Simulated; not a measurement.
Geometry relaxation, with input and output: SiHCl

System: SiHCl, SMILES [SiH]Cl.
Method: MP2/6-31G*, RHF.

The geometry comes from this level: PBE0-D4/def2-TZVP. Figures and captions count atoms from 1; the log counts them from 0 in places.

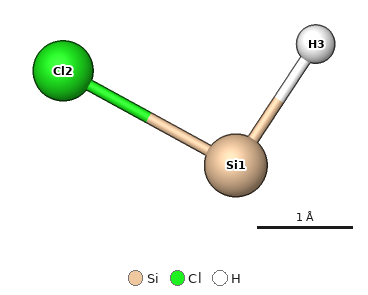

**Figure 1.** The input geometry (ball-and-stick view, seen on its broad side; atoms are numbered from 1 in the order of the input). Bond lengths as drawn: Cl–Si 2.08 Å and H–Si 1.53 Å.

Input file
```yaml
crystal:
  periodic: [false, false, false]
  atoms:
    - {symbol: Si, position_ang: [-0.548300, 0.570970, -0.233910]}
    - {symbol: Cl, position_ang: [1.275420, 0.352820, 0.736230]}
    - {symbol: H, position_ang: [-0.727130, -0.923790, -0.502320]}
basis:
  gaussian:
    orbitals: "6-31G*"
correlation:
  method: mp2
output: {orbitals: {seedname: orbitals}}
relax:
  f_tol: 0.002
```

Run as:
```bash
dft run run.yaml --threads 1 --pin off --max-ram 3480MiB --events-out events.jsonl --progress --plain --runs-dir runs
```

The program's output
```
The last accepted step is kept in runs//last_step.txt (removed where the run ends without a failure and the disk answers)
Functional definition: HF
  name "HF"
  exchange = exact_x
  correlation = 0
these checks for a lower state are left out or cut short: cluster_reference
397 factors; integrals over basis functions are off by at most 3.7e-4 eV
mean field evaluation 1: about -20379.9280 eV, gradient 1.2e1 eV
mean field evaluation 2: about -20379.9344 eV, gradient 1.2e1 eV
mean field evaluation 4: about -20380.5123 eV, gradient 1.1e0 eV
mean field evaluation 8: about -20380.5228 eV, gradient 2.7e-2 eV
mean field -20380.52284149 eV, -748.9704000102 hartree, gradient 1.5e-6 eV, S^2 0.000000; 0 other end points of the search recorded, 0 dependent functions left out; unrestricted orbitals would lower it
10 core orbitals not correlated: weight in the atoms' cores, before any rotation towards them, 1.000 or more for the frozen orbitals, at most 0.000 for the correlated occupied ones
reference -20380.52284149 eV, -748.9704000102 hartree; 6, 6 occupied and 24, 24 virtual orbitals, 397 factors
second order -5.32892858 eV of doubles, -0.00000000 eV of singles
the calculation of the forces begins
relax step   1: F+E_penalty+E_count = -20385.85177007 eV  Δ(F+E_penalty+E_count) = +0.000e0 eV  max|allowed force component| = 1.964e-1 eV/Å  Δτ_max = 0.0000 Å  (35 SCF iters, accepted)
these checks for a lower state are left out or cut short: starts, cluster_reference, orbital_swaps, neighbouring_geometries, increment
397 factors; integrals over basis functions are off by at most 3.8e-4 eV
mean field evaluation 16: about -20380.5163 eV, gradient 6.0e-1 eV
mean field -20380.52667498 eV, -748.9705408885 hartree, gradient 1.6e-6 eV, S^2 0.000000; 0 other end points of the search recorded, 0 dependent functions left out; unrestricted orbitals would lower it
10 core orbitals not correlated: weight in the atoms' cores, before any rotation towards them, 1.000 or more for the frozen orbitals, at most 0.000 for the correlated occupied ones
reference -20380.52667498 eV, -748.9705408885 hartree; 6, 6 occupied and 24, 24 virtual orbitals, 397 factors
second order -5.32534083 eV of doubles, -0.00000000 eV of singles
the calculation of the forces begins
relax step   2: F+E_penalty+E_count = -20385.85201581 eV  Δ(F+E_penalty+E_count) = -2.457e-4 eV  max|allowed force component| = 6.722e-2 eV/Å  Δτ_max = 0.0196 Å  (33 SCF iters, accepted)
these checks for a lower state are left out or cut short: starts, cluster_reference, orbital_swaps, neighbouring_geometries, increment
397 factors; integrals over basis functions are off by at most 3.8e-4 eV
mean field evaluation 32: about -20380.5273 eV, gradient 1.6e-6 eV
mean field -20380.52729131 eV, -748.9705635382 hartree, gradient 1.6e-6 eV, S^2 0.000000; 0 other end points of the search recorded, 0 dependent functions left out; unrestricted orbitals would lower it
10 core orbitals not correlated: weight in the atoms' cores, before any rotation towards them, 1.000 or more for the frozen orbitals, at most 0.000 for the correlated occupied ones
reference -20380.52729131 eV, -748.9705635382 hartree; 6, 6 occupied and 24, 24 virtual orbitals, 397 factors
second order -5.32580151 eV of doubles, -0.00000000 eV of singles
the calculation of the forces begins
relax step   3: F+E_penalty+E_count = -20385.85309282 eV  Δ(F+E_penalty+E_count) = -1.077e-3 eV  max|allowed force component| = 1.924e-2 eV/Å  Δτ_max = 0.0125 Å  (34 SCF iters, accepted)
these checks for a lower state are left out or cut short: starts, cluster_reference, orbital_swaps, neighbouring_geometries, increment
397 factors; integrals over basis functions are off by at most 3.8e-4 eV
mean field -20380.52762216 eV, -748.9705756964 hartree, gradient 6.8e-7 eV, S^2 0.000000; 0 other end points of the search recorded, 0 dependent functions left out; unrestricted orbitals would lower it
10 core orbitals not correlated: weight in the atoms' cores, before any rotation towards them, 1.000 or more for the frozen orbitals, at most 0.000 for the correlated occupied ones
reference -20380.52762216 eV, -748.9705756964 hartree; 6, 6 occupied and 24, 24 virtual orbitals, 397 factors
second order -5.32549064 eV of doubles, -0.00000000 eV of singles
the calculation of the forces begins
relax step   4: F+E_penalty+E_count = -20385.85311280 eV  Δ(F+E_penalty+E_count) = -1.998e-5 eV  max|allowed force component| = 4.348e-3 eV/Å  Δτ_max = 0.0013 Å  (27 SCF iters, accepted)
these checks for a lower state are left out or cut short: starts, cluster_reference, orbital_swaps, neighbouring_geometries, increment
397 factors; integrals over basis functions are off by at most 3.8e-4 eV
mean field -20380.52768384 eV, -748.9705779633 hartree, gradient 2.9e-6 eV, S^2 0.000000; 0 other end points of the search recorded, 0 dependent functions left out; unrestricted orbitals would lower it
10 core orbitals not correlated: weight in the atoms' cores, before any rotation towards them, 1.000 or more for the frozen orbitals, at most 0.000 for the correlated occupied ones
reference -20380.52768384 eV, -748.9705779633 hartree; 6, 6 occupied and 24, 24 virtual orbitals, 397 factors
second order -5.32542644 eV of doubles, -0.00000000 eV of singles
the calculation of the forces begins
relax step   5: F+E_penalty+E_count = -20385.85311028 eV  Δ(F+E_penalty+E_count) = +2.515e-6 eV  max|allowed force component| = 8.787e-3 eV/Å  Δτ_max = 0.0004 Å  (26 SCF iters, rejected (line search))
these checks for a lower state are left out or cut short: starts, cluster_reference, orbital_swaps, neighbouring_geometries, increment
397 factors; integrals over basis functions are off by at most 3.8e-4 eV
mean field -20380.52771392 eV, -748.9705790687 hartree, gradient 3.0e-6 eV, S^2 0.000000; 0 other end points of the search recorded, 0 dependent functions left out; unrestricted orbitals would lower it
10 core orbitals not correlated: weight in the atoms' cores, before any rotation towards them, 1.000 or more for the frozen orbitals, at most 0.000 for the correlated occupied ones
reference -20380.52771392 eV, -748.9705790687 hartree; 6, 6 occupied and 24, 24 virtual orbitals, 397 factors
second order -5.32539969 eV of doubles, -0.00000000 eV of singles
the calculation of the forces begins
relax step   6: F+E_penalty+E_count = -20385.85311361 eV  Δ(F+E_penalty+E_count) = -8.084e-7 eV  max|allowed force component| = 4.563e-5 eV/Å  Δτ_max = 0.0002 Å  (27 SCF iters, accepted)
these checks for a lower state are left out or cut short: cluster_reference
397 factors; integrals over basis functions are off by at most 3.8e-4 eV
mean field evaluation 64: about -20380.5277 eV, gradient 3.0e-6 eV
```

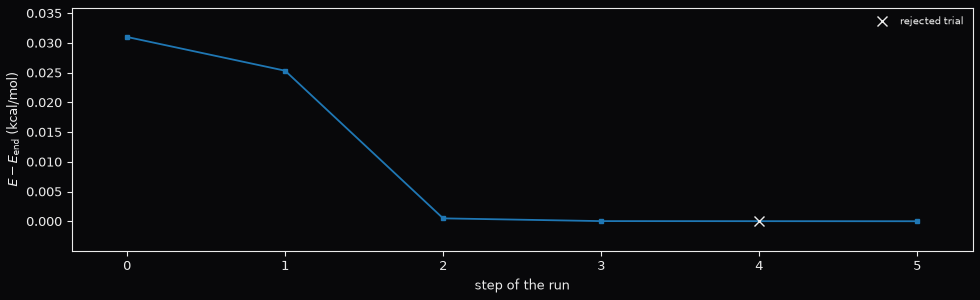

**Figure 2.** Progress of the relaxation, step by step (the first geometry is step 0 here and step 1 in the log). Si1 moves most after the best rigid fit: 0.008 Å. By element the largest moves are Si 0.008 Å, H 0.007 Å, Cl 0.007 Å. Among the contacts that change: Si1–H3 1.529 → 1.519 Å. Over 5 geometry steps the energy falls by 0.03 kcal/mol. The largest force component goes from 0.2 to under 0.0001 eV/Å. The line search rejected the trial step at point 4 (counted from 0) and went back. (Atoms are counted from 1 in the order of the input.)

```
mean field -20380.52771392 eV, -748.9705790687 hartree, gradient 3.0e-6 eV, S^2 0.000000; 1 other end points of the search recorded, 0 dependent functions left out; unrestricted orbitals would lower it
10 core orbitals not correlated: weight in the atoms' cores, before any rotation towards them, 1.000 or more for the frozen orbitals, at most 0.000 for the correlated occupied ones
reference -20380.52771392 eV, -748.9705790687 hartree; 6, 6 occupied and 24, 24 virtual orbitals, 397 factors
second order -5.32539969 eV of doubles, -0.00000000 eV of singles
the calculation of the forces begins
Total energy: -20385.85311361 eV, -749.1662838975 hartree
Atom 0 at    -0.546971     0.563177    -0.234075 Å, force    -0.000008    -0.000046    -0.000010 eV/Å
Atom 1 at     1.279729     0.357106     0.739071 Å, force     0.000024     0.000012     0.000014 eV/Å
Atom 2 at    -0.732769    -0.920284    -0.504996 Å, force    -0.000015     0.000033    -0.000004 eV/Å
Dipole moment:    -0.251269    -0.068495    -0.144928 e Å
Checks for a lower state left out: cluster_reference
```

Trajectory as extended XYZ (Å, eV, eV/Å), 6 frames, from step=1 to step=6
```
3
Properties=species:S:1:pos:R:3:forces:R:3 step=1 energy=-20385.85177
Si   -0.5483    0.5710   -0.2339   -0.0288  -0.1964  -0.0382
Cl    1.2754    0.3528    0.7362    0.0549   0.0310   0.0335
H    -0.7271   -0.9238   -0.5023   -0.0261   0.1654   0.0047
3
Properties=species:S:1:pos:R:3:forces:R:3 step=2 energy=-20385.85202
Si   -0.5416    0.5582   -0.2317   -0.0412   0.0348  -0.0185
Cl    1.2859    0.3655    0.7434   -0.0260  -0.0501  -0.0199
H    -0.7443   -0.9237   -0.5117    0.0672   0.0152   0.0384
3
Properties=species:S:1:pos:R:3:forces:R:3 step=3 energy=-20385.85309
Si   -0.5462    0.5633   -0.2337   -0.0136  -0.0151  -0.0091
Cl    1.2800    0.3578    0.7393    0.0070  -0.0042   0.0033
H    -0.7337   -0.9211   -0.5056    0.0066   0.0192   0.0058
3
Properties=species:S:1:pos:R:3:forces:R:3 step=4 energy=-20385.85311
Si   -0.5468    0.5632   -0.2340   -0.0043  -0.0016  -0.0026
Cl    1.2796    0.3571    0.7390    0.0041  -0.0005   0.0022
H    -0.7328   -0.9203   -0.5050    0.0003   0.0021   0.0004
3
Properties=species:S:1:pos:R:3:forces:R:3 step=5 energy=-20385.85311 accepted=F
Si   -0.5472    0.5634   -0.2341    0.0061  -0.0088   0.0023
Cl    1.2799    0.3570    0.7392   -0.0061   0.0015  -0.0031
H    -0.7327   -0.9205   -0.5050   -0.0001   0.0073   0.0008
3
Properties=species:S:1:pos:R:3:forces:R:3 step=6 energy=-20385.85311
Si   -0.5470    0.5632   -0.2341    0.0000   0.0000   0.0000
Cl    1.2797    0.3571    0.7391    0.0000   0.0000   0.0000
H    -0.7328   -0.9203   -0.5050    0.0000   0.0000   0.0000
```

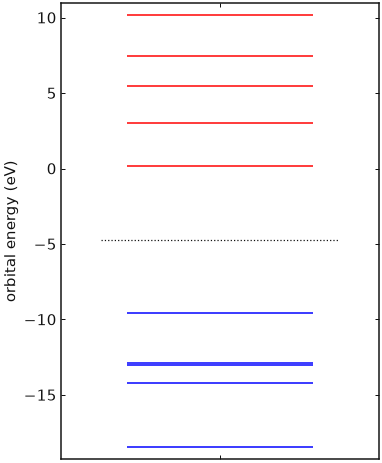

**Figure 3.** Orbital energies near the frontier (SCF reference); the dotted line parts filled from empty levels, and levels within 0.02 eV of each other stand side by side. Highest filled −9.55 eV, lowest empty 0.14 eV, 9.69 eV apart.

Key numbers

```csv
quantity,value
outcome,converged
total energy,−749.166284 hartree
SCF energy,−748.970579 hartree
MP2 energy,−749.166284 hartree
correlation energy,−0.195705 hartree
basis functions,40
largest force,0.000 eV/Å
SCF solution under orbital rotations,stable within restricted orbitals
HOMO of the SCF reference,−9.55 eV
LUMO of the SCF reference,0.14 eV
hardware,"1 thread of Intel Xeon (Sapphire Rapids), 64 GiB of memory available, shared host"
wall time,4.5 s
peak memory,0.11 GiB
```
